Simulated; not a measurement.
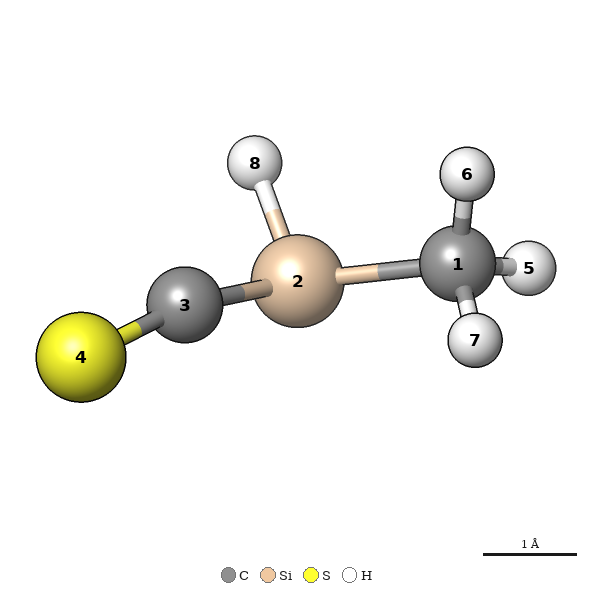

The view is orthographic, and the bar gives the scale. Computed geometry: PBE-D4/def2-SVP optimisation. No frequency run is at hand to confirm it as a minimum.

Give an XYZ file in the frame of the picture: x to the right, y up, z towards the viewer, origin at the mean of the atomic positions.

```xyz
8
C2H4SSi
C    1.24   0.06  -0.02
Si  -0.49  -0.13  -0.81
C   -1.71  -0.39   0.48
S   -2.84  -0.95   1.42
H    2.00   0.01  -0.82
H    1.34   1.02   0.52
H    1.42  -0.77   0.69
H   -0.96   1.15  -1.47
```

The run behind this (8 atoms in its input) took 15 s of wall time on 2 threads of Arm Neoverse V2. The host was shared, so the time is rough. The program was a development build.
